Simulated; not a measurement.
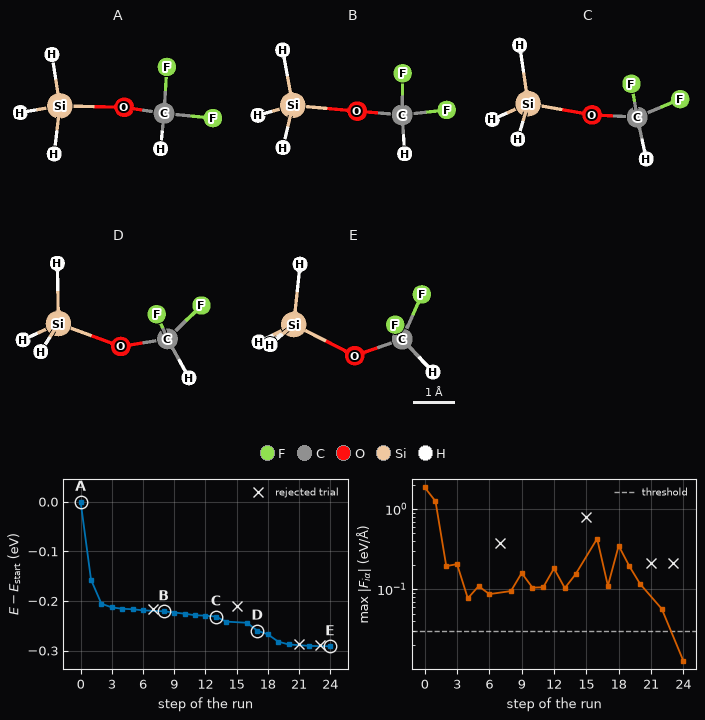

Frames of a relaxation of CH₄F₂OSi (coarse preliminary run), marked on the history of the run. The picture is a ball-and-stick view, seen at a tilt.

The start comes from a force field.

The calculation used RKS PBE-D4/def2-SVP.

Input
```yaml
crystal:
  periodic: [false, false, false]
  atoms:
    - {symbol: F, position_ang: [2.277900, -1.206800, 0.115800]}
    - {symbol: C, position_ang: [1.254100, -0.219700, 0.152200]}
    - {symbol: F, position_ang: [1.552000, 0.724000, -0.781200]}
    - {symbol: O, position_ang: [0.129900, -0.827100, -0.233200]}
    - {symbol: Si, position_ang: [-1.303800, 0.087900, -0.160200]}
    - {symbol: H, position_ang: [1.240000, 0.233900, 1.158300]}
    - {symbol: H, position_ang: [-2.480300, -0.758200, -0.283200]}
    - {symbol: H, position_ang: [-1.249900, 1.143900, -1.210900]}
    - {symbol: H, position_ang: [-1.331400, 0.775800, 1.225300]}
basis:
  gaussian: {orbitals: def2-SVP}
hamiltonian: {xc: pbe, dispersion: d4}
relax: {f_tol: 0.03, max_steps: 200}
```

Run as
```bash
dft run in.yaml --threads 4 --pin off --events-out ev --progress --plain --max-ram 10444MiB
```

**What happens along the run?**

Over 20 accepted moves (24 points after the start) the energy falls by 0.291 eV. Largest force component: 1.9 eV/Å at the start, 0.013 eV/Å at the end. The line search rejected the trial steps at points 7, 15, 21, 23 of the run, counted from 0. The largest move after the best rigid fit is that of F1, 1.26 Å. By element the largest moves are F 1.26 Å, H 1.18 Å, O 0.79 Å, C 0.16 Å, Si 0.06 Å. Near-neighbour distances that change, for instance: F1–C2 1.423 → 1.365 Å, Si5–H9 1.547 → 1.499 Å, Si5–H7 1.454 → 1.495 Å, C2–O4 1.335 → 1.354 Å. Among the angles between lasting bonds that change: O4–Si5–H7 111.4° → 103.9°, C2–O4–Si5 116.9° → 123.7°, O4–C2–H6 116.1° → 110.6°. Among other motions, groups turn about C2–O4 by about 110°, O4–Si5 by about 35°. The run took 59 s on 4 threads of Intel Xeon @ 2.50GHz, on a shared host. From step 0 to 8: H6 moves most (0.29 Å), energy −0.221 eV. From step 8 to 13: F3 moves most (0.34 Å), energy −0.011 eV. From step 13 to 17: F1 moves most (0.39 Å), energy −0.028 eV. From step 17 to 24: F1 moves most (0.43 Å), energy −0.032 eV.
